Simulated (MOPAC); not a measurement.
**Geometry relaxation of CH$_{5}$ClFNSi (part 1 of 3)**

CH$_{5}$ClFNSi, multiplicity 3, SMILES NC(F)[SiH2]Cl, computed with PM7, unrestricted, dispersion built in (MOPAC 23.2.5).

The geometry was optimised with PM7.

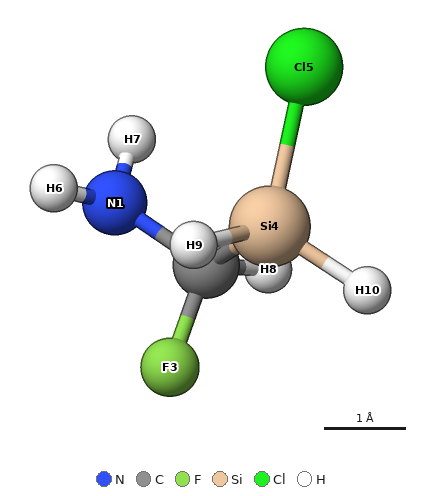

Figure 1. The starting structure (ball-and-stick view, seen at a tilt; atoms are numbered from 1 in the order of the input).

Input file (ch5clfnsi.mop)
```
PM7 GNORM=0.05 TRIPLET EF CYCLES=200 UHF AUX(PRECISION=6) THREADS=1
job CH5ClFNSi

N     -0.239353 1     1.089673 1     1.133619 1
C     -0.214286 1    -0.292667 1     0.700112 1
F      0.723078 1    -0.932212 1     1.455914 1
Si     0.356657 1    -0.670737 1    -1.068602 1
Cl    -0.820682 1     0.494047 1    -2.242645 1
H      0.566868 1     1.660728 1     0.965018 1
H     -1.100497 1     1.582883 1     0.991887 1
H     -1.236025 1    -0.751461 1     0.939223 1
H      1.760043 1    -0.320239 1    -1.225298 1
H      0.145012 1    -2.084876 1    -1.336974 1
```

Machine: 1 thread of Arm Neoverse N1, 98 GiB of memory available, shared host.

Run as:
```bash
mopac ch5clfnsi.mop
```

The program's output
```
MOPAC v23.2.5
PM7 CALCULATION RESULTS

 *  PM7        - The PM7 Hamiltonian to be used
 *  TRIPLET    - SPIN STATE DEFINED AS A TRIPLET
 *  UHF        - UNRESTRICTED HARTREE-FOCK CALCULATION
 *  EF         - USE EF ROUTINE FOR MINIMUM SEARCH
 *  THREADS=1  - MULTI-THREADING NOT USED
 *  CYCLES=    - DO A MAXIMUM OF 200 STEPS
 *  GNORM      - EXIT WHEN GRADIENT NORM DROPS BELOW 0.050
 *  AUX        - OUTPUT AUXILIARY INFORMATION
PM7 GNORM=0.05 TRIPLET EF CYCLES=200 UHF AUX(PRECISION=6) THREADS=1
 job CH5ClFNSi

   ATOM   CHEMICAL          X               Y               Z
  NUMBER   SYMBOL      (ANGSTROMS)     (ANGSTROMS)     (ANGSTROMS)

     1       N         -0.23935300  *   1.08967300  *   1.13361900  *
     2       C         -0.21428600  *  -0.29266700  *   0.70011200  *
     3       F          0.72307800  *  -0.93221200  *   1.45591400  *
     4      Si          0.35665700  *  -0.67073700  *  -1.06860200  *
     5      Cl         -0.82068200  *   0.49404700  *  -2.24264500  *
     6       H          0.56686800  *   1.66072800  *   0.96501800  *
     7       H         -1.10049700  *   1.58288300  *   0.99188700  *
     8       H         -1.23602500  *  -0.75146100  *   0.93922300  *
     9       H          1.76004300  *  -0.32023900  *  -1.22529800  *
    10       H          0.14501200  *  -2.08487600  *  -1.33697400  *

          CARTESIAN COORDINATES

    NO.       ATOM           X           Y           Z

     1         N         -0.2394      1.0897      1.1336
     2         C         -0.2143     -0.2927      0.7001
     3         F          0.7231     -0.9322      1.4559
     4        Si          0.3567     -0.6707     -1.0686
     5        Cl         -0.8207      0.4940     -2.2426
     6         H          0.5669      1.6607      0.9650
     7         H         -1.1005      1.5829      0.9919
     8         H         -1.2360     -0.7515      0.9392
     9         H          1.7600     -0.3202     -1.2253
    10         H          0.1450     -2.0849     -1.3370

           Empirical Formula: C H5 N F Si Cl  =    10 atoms

      MOLECULAR POINT GROUP   :   C1

 TRIPLET STATE CALCULATION

          UHF CALCULATION, NO. OF ALPHA ELECTRONS =   17
                           NO. OF BETA  ELECTRONS =   15

          Geometry optimization using EF

          DIAGONAL MATRIX USED AS START HESSIAN
```

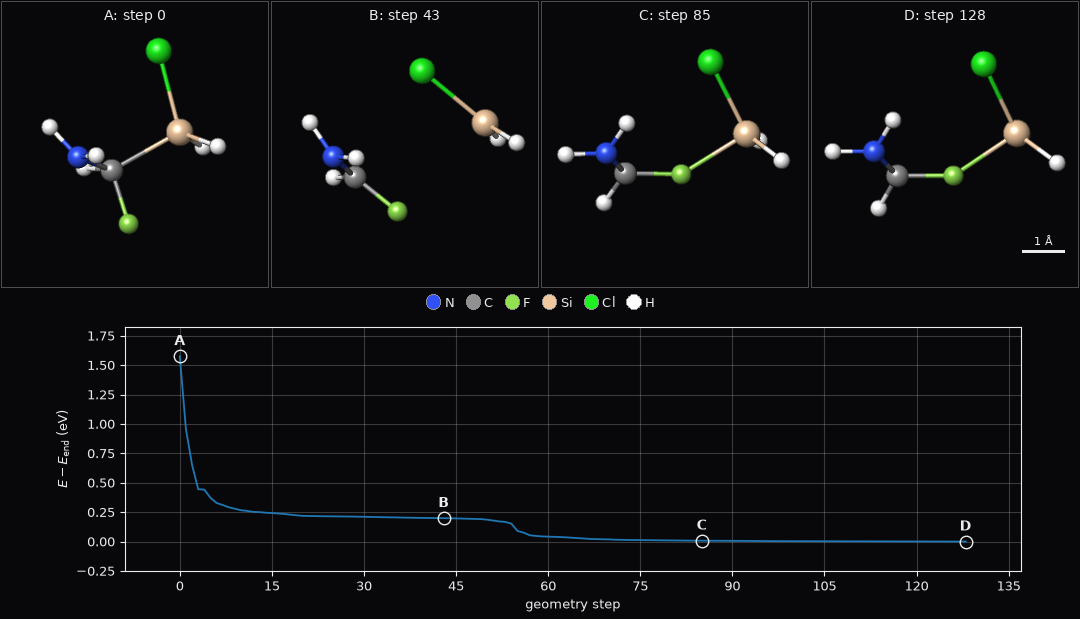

Figure 2. Frames of the relaxation (ball-and-stick view, seen at a tilt) above the curves, on which the letters mark them (steps are counted from 0).

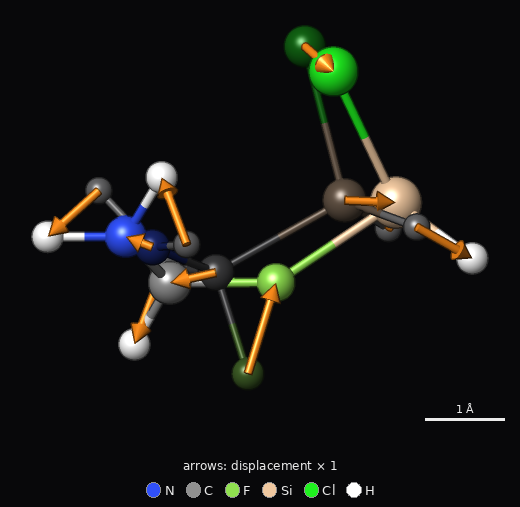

Figure 3. Start (faint) and end (solid) with the displacements as orange arrows, at true length (ball-and-stick view, seen at a tilt). The two geometries are laid on each other by the best rigid fit. F3 moves most after the best rigid fit: 1.22 Å. Largest moves by element: F 1.22 Å, H 1.11 Å, Cl 0.82 Å, Si 0.66 Å, C 0.61 Å, N 0.37 Å. Distances before and after: C2–Si4 1.897 → 3.084 Å, F3–Si4 2.564 → 1.874 Å, N1–C2 1.449 → 1.362 Å, C2–H8 1.145 → 1.078 Å. New bonds form: F3–Si4 (2.56 → 1.87 Å). Bonds break: C2–Si4 (1.90 → 3.08 Å). Among the angles that change: N1–C2–H8 107.7° → 125.1°, H9–Si4–H10 110.8° → 118.9°, N1–C2–F3 107.1° → 114.6°. Over 128 geometry steps the energy falls by 1.577 eV. Largest force component: 4.1 eV/Å at the start, 0.0013 eV/Å at the end. (Atoms are counted from 1 in the order of the input.)

```
 CYCLE:     1 TIME:   0.027 TIME LEFT:  2.00D  GRAD.:   146.581 HEAT: -17.02382
 CYCLE:     2 TIME:   0.012 TIME LEFT:  2.00D  GRAD.:   139.140 HEAT: -31.32729
 CYCLE:     3 TIME:   0.008 TIME LEFT:  2.00D  GRAD.:   130.021 HEAT: -38.35425
 CYCLE:     4 TIME:   0.008 TIME LEFT:  2.00D  GRAD.:    75.101 HEAT: -43.10860
 CYCLE:     5 TIME:   0.016 TIME LEFT:  2.00D  GRAD.:   110.057 HEAT: -43.20278
 CYCLE:     6 TIME:   0.008 TIME LEFT:  2.00D  GRAD.:    47.416 HEAT: -44.81299
 CYCLE:     7 TIME:   0.008 TIME LEFT:  2.00D  GRAD.:    23.055 HEAT: -45.82247
 CYCLE:     8 TIME:   0.008 TIME LEFT:  2.00D  GRAD.:    10.917 HEAT: -46.21743
 CYCLE:     9 TIME:   0.004 TIME LEFT:  2.00D  GRAD.:    15.166 HEAT: -46.66049
 CYCLE:    10 TIME:   0.008 TIME LEFT:  2.00D  GRAD.:    13.165 HEAT: -46.94728
[... 109 lines of further cycles ...]
 CYCLE:   120 TIME:   0.008 TIME LEFT:  2.00D  GRAD.:     0.909 HEAT: -53.37654
 CYCLE:   121 TIME:   0.008 TIME LEFT:  2.00D  GRAD.:     0.577 HEAT: -53.37726
 CYCLE:   122 TIME:   0.008 TIME LEFT:  2.00D  GRAD.:     0.786 HEAT: -53.37839
 CYCLE:   123 TIME:   0.008 TIME LEFT:  2.00D  GRAD.:     0.647 HEAT: -53.37916
 CYCLE:   124 TIME:   0.012 TIME LEFT:  2.00D  GRAD.:     1.027 HEAT: -53.37839
 CYCLE:   125 TIME:   0.008 TIME LEFT:  2.00D  GRAD.:     0.164 HEAT: -53.37988
 CYCLE:   126 TIME:   0.004 TIME LEFT:  2.00D  GRAD.:     0.136 HEAT: -53.37996
 CYCLE:   127 TIME:   0.012 TIME LEFT:  2.00D  GRAD.:     0.283 HEAT: -53.37975
 CYCLE:   128 TIME:   0.008 TIME LEFT:  2.00D  GRAD.:     0.082 HEAT: -53.37995
 CYCLE:   129 TIME:   0.004 TIME LEFT:  2.00D  GRAD.:     0.048 HEAT: -53.37998

     GRADIENT =  0.04833 IS LESS THAN CUTOFF =  0.05000

 -------------------------------------------------------------------------------
 PM7 GNORM=0.05 TRIPLET EF CYCLES=200 UHF AUX(PRECISION=6) THREADS=1
 job CH5ClFNSi

     GEOMETRY OPTIMISED USING EIGENVECTOR FOLLOWING (EF).
     SCF FIELD WAS ACHIEVED

                              PM7 CALCULATION

          FINAL HEAT OF FORMATION =        -53.37998 KCAL/MOL =    -223.34184 KJ/MOL

          COSMO AREA              =        136.03 SQUARE ANGSTROMS
          COSMO VOLUME            =        128.65 CUBIC ANGSTROMS

          GRADIENT NORM           =          0.04833          =       0.01528 PER ATOM
          IONIZATION POTENTIAL    =          8.407728 EV
          ALPHA SOMO LUMO (EV)    =         -8.408  0.464
          BETA  SOMO LUMO (EV)    =        -11.335 -0.992
          NO. OF ALPHA ELECTRONS  =         17
          NO. OF BETA  ELECTRONS  =         15
          MOLECULAR WEIGHT        =        113.5941         POINT GROUP:  C1

          MOLECULAR DIMENSIONS (Angstroms)

            Atom       Atom       Distance
            H     9    H     7     5.48150
            H     8   Cl     5     3.85596
            H     6    H    10     2.65125

          SCF CALCULATIONS        =        140

          WALL-CLOCK TIME         =      1.102 SECONDS
          COMPUTATION TIME        =      1.070 SECONDS

   ATOM   CHEMICAL          X               Y               Z
  NUMBER   SYMBOL      (ANGSTROMS)     (ANGSTROMS)     (ANGSTROMS)

     1       N         -0.54463065  *   1.21174738  *   1.39054972  *
     2       C         -0.40621424  *  -0.14280747  *   1.37435345  *
     3       F          0.42971489  *  -0.61319762  *   0.41607955  *
     4      Si          0.59435855  *  -1.04917287  *  -1.39859077  *
     5      Cl         -0.46788840  *   0.57147506  *  -1.99526050  *
     6       H         -0.46358146  *   1.75003721  *   0.54746980  *
     7       H         -1.12085016  *   1.62433077  *   2.09786498  *
     8       H         -0.52327240  *  -0.78855350  *   2.22897653  *
     9       H          2.02895395  *  -0.98408442  *  -1.55203783  *
    10       H         -0.05874141  *  -2.33367166  *  -1.48447862  *

                             CARTESIAN COORDINATES

   1    N       -0.544630652     1.211747379     1.390549722
   2    C       -0.406214239    -0.142807472     1.374353451
   3    F        0.429714888    -0.613197621     0.416079554
   4   Si        0.594358550    -1.049172865    -1.398590772
   5   Cl       -0.467888397     0.571475061    -1.995260504
   6    H       -0.463581458     1.750037212     0.547469797
   7    H       -1.120850162     1.624330772     2.097864981
   8    H       -0.523272401    -0.788553500     2.228976532
   9    H        2.028953953    -0.984084416    -1.552037833
  10    H       -0.058741411    -2.333671664    -1.484478624

           Empirical Formula: C H5 N F Si Cl  =    10 atoms

      MOLECULAR POINT GROUP   :   C1

          ALPHA EIGENVALUES
 -42.27994 -37.32175 -25.76476 -23.15618 -19.42593 -18.54156 -17.82710 -16.62161
 -16.02149 -15.10302 -13.26597 -13.15281 -13.02972 -11.77508 -11.34433  -8.82711
  -8.40773   0.46409   2.04628   2.57672   2.99380   4.95977   5.57590   6.22002
   6.57917  20.88211  21.05151  21.27172  21.62386  21.80541  71.11206  71.17778
  71.25554  71.49447  71.52647

           BETA EIGENVALUES
 -42.15126 -36.79484 -25.64701 -22.73288 -19.20512 -18.34159 -17.59313 -16.40135
 -15.80889 -14.86247 -13.24831 -13.13419 -11.57125 -11.51647 -11.33538  -0.99218
   0.59720   0.82933   2.70328   2.93949   3.18512   5.12938   5.88842   6.41503
   7.00748  21.13134  21.24717  21.44787  21.71161  22.09834  71.12900  71.19043
  71.26704  71.50641  71.53631

              NET ATOMIC CHARGES AND DIPOLE CONTRIBUTIONS

  ATOM NO.   TYPE          CHARGE      No. of ELECS.   s-Pop       p-Pop       d-Pop
    1          N          -0.550513        5.5505     1.52289     4.02762
    2          C           0.020314        3.9797     1.14608     2.83360
    3          F          -0.169522        7.1695     1.93375     5.23577
    4         Si           0.082668        3.9173     0.88832     2.86611     0.16289
    5         Cl          -0.282494        7.2825     1.97941     5.29931     0.00377
    6          H           0.311140        0.6889     0.68886
    7          H           0.302849        0.6972     0.69715
    8          H           0.172855        0.8271     0.82715
    9          H           0.057713        0.9423     0.94229
   10          H           0.054990        0.9450     0.94501
 DIPOLE           X         Y         Z       TOTAL
 POINT-CHG.    -0.289    -0.476     3.168     3.217
 HYBRID        -0.337     1.196    -0.077     1.245
 SUM           -0.626     0.719     3.091     3.235

          ATOMIC ORBITAL ELECTRON POPULATIONS

     Atom    s        px        py        pz      x^2-y^2     xz        z^2       yz        xy
    1  N   1.52289   1.58908   1.15457   1.28397
    2  C   1.14608   1.04507   0.82744   0.96109
    3  F   1.93375   1.74419   1.88620   1.60538
    4 Si   0.88832   0.98536   0.83989   1.04087   0.04563   0.01936   0.04542   0.02747   0.02501
    5 Cl   1.97941   1.80319   1.59690   1.89922   0.00035   0.00044   0.00142   0.00086   0.00070
    6  H   0.68886
    7  H   0.69715
    8  H   0.82715
    9  H   0.94229
   10  H   0.94501

                    (SZ)    =    1.000000
                    (S**2)  =    2.005897

          ATOMIC ORBITAL SPIN POPULATIONS

    Atom   Total    s     px     py     pz   x^2-y^2  xz     z^2    yz     xy
         Atomic
    1  N  0.2764  0.012  0.189  0.024  0.050
    2  C  0.8337  0.061  0.454  0.051  0.267
    3  F  0.0341  0.019  0.042 -0.006 -0.020
    4 Si  0.8778  0.037  0.009  0.014  0.820 -0.000  0.000 -0.003  0.001 -0.000
    5 Cl  0.0248  0.001  0.001  0.003  0.020  0.000  0.000 -0.000  0.000  0.000
    6  H -0.0073 -0.007
    7  H -0.0063 -0.006
    8  H -0.0035 -0.003
    9  H -0.0151 -0.015
   10  H -0.0147 -0.015

 *                    *
 * JOB ENDED NORMALLY *
 *                    *

 TOTAL JOB TIME:             1.11 SECONDS

 == MOPAC DONE ==
```

Trajectory as extended XYZ (Å, eV, eV/Å), 47 of the 129 frames kept, from step=0 to step=128
```
10
Properties=species:S:1:pos:R:3:forces:R:3 step=0 energy=-0.73822
N    -0.2394    1.0897    1.1336    0.0885  -1.1472  -2.1428
C    -0.2143   -0.2927    0.7001   -0.9856   1.4664   4.1480
F     0.7231   -0.9322    1.4559   -0.2576   0.3562  -1.0718
Si    0.3567   -0.6707   -1.0686    1.9697  -1.6618  -1.9116
Cl   -0.8207    0.4940   -2.2426   -0.8304   0.8190   0.0234
H     0.5669    1.6607    0.9650    0.3510   0.1648   0.8050
H    -1.1005    1.5829    0.9919   -0.2141   0.2188   0.1433
H    -1.2360   -0.7515    0.9392    0.0038  -0.3123  -0.2964
H     1.7600   -0.3202   -1.2253   -0.0946   0.0146   0.1369
H     0.1450   -2.0849   -1.3370   -0.0307   0.0813   0.1660
10
Properties=species:S:1:pos:R:3:forces:R:3 step=3 energy=-1.86937
N    -0.2512    1.1062    1.0271   -0.4614   0.8504   0.0280
C    -0.3047   -0.2409    0.9847    0.8288  -1.5261   0.4731
F     0.7261   -0.9298    1.5313   -0.9256   0.9390  -0.5582
Si    0.4342   -0.7357   -1.3713    0.9754  -1.1170   0.2008
Cl   -0.8291    0.5181   -2.1683   -0.9421   0.8424  -0.4538
H     0.5791    1.6590    1.0851    0.0479  -0.2531   0.1579
H    -1.1252    1.6212    0.9657    0.3554   0.0003  -0.0829
H    -1.2538   -0.7871    0.9554   -0.0099   0.0476   0.2123
H     1.7823   -0.3057   -1.1505    0.1791   0.0515   0.0262
H     0.1369   -2.1501   -1.2772   -0.0477   0.1652  -0.0034
10
Properties=species:S:1:pos:R:3:forces:R:3 step=6 energy=-1.98705
N    -0.2626    1.1112    1.0347   -0.1015  -0.0095   0.0509
C    -0.3159   -0.2496    1.0093    0.3027  -0.3534   0.1956
F     0.7216   -0.9014    1.5430   -0.2848   0.4015  -0.2039
Si    0.4679   -0.7760   -1.4269    0.2913  -0.3686   0.0410
Cl   -0.8452    0.5431   -2.1633   -0.1747   0.0684  -0.0162
H     0.5837    1.6316    1.1305   -0.0161  -0.0935   0.0831
H    -1.1120    1.6318    0.9337    0.1034   0.1180  -0.0928
H    -1.2594   -0.7894    1.0137   -0.1275  -0.0233   0.1176
H     1.7986   -0.3049   -1.1358   -0.0002  -0.0440  -0.0769
H     0.1265   -2.1800   -1.2645    0.0076   0.3045  -0.0982
10
Properties=species:S:1:pos:R:3:forces:R:3 step=8 energy=-2.02339
N    -0.2725    1.1112    1.0493   -0.0833  -0.0109   0.0361
C    -0.3316   -0.2530    1.0327   -0.3532   0.1974  -0.0452
F     0.7157   -0.8717    1.5484    0.3449  -0.1364   0.1311
Si    0.4929   -0.8025   -1.4797    0.0116   0.1528  -0.0017
Cl   -0.8475    0.5492   -2.1430    0.0191  -0.1102   0.0493
H     0.5850    1.6065    1.1787   -0.0554   0.0066   0.0123
H    -1.0975    1.6542    0.8767    0.1473  -0.0229  -0.0556
H    -1.2742   -0.7922    1.0749   -0.0918  -0.0030   0.0323
H     1.8060   -0.3176   -1.1601    0.1010  -0.0339  -0.0790
H     0.1167   -2.1755   -1.2932   -0.0402  -0.0395  -0.0797
10
Properties=species:S:1:pos:R:3:forces:R:3 step=11 energy=-2.05444
N    -0.2934    1.1186    1.0925   -0.0468   0.0688   0.0605
C    -0.3771   -0.2432    1.1074    0.1248  -0.0642   0.0431
F     0.7199   -0.8444    1.5577   -0.1635  -0.0376  -0.0127
Si    0.5220   -0.8185   -1.5540   -0.0753  -0.0233   0.0113
Cl   -0.8404    0.5396   -2.1256   -0.0587   0.0558   0.0002
H     0.5780    1.5817    1.2376    0.0104   0.0937  -0.0474
H    -1.0490    1.6766    0.7527    0.0024  -0.0664   0.0021
H    -1.3100   -0.7889    1.1873    0.0107   0.0395   0.0128
H     1.8421   -0.3508   -1.2616    0.1596  -0.0125  -0.0333
H     0.0958   -2.1817   -1.4085    0.0364  -0.0538  -0.0366
```
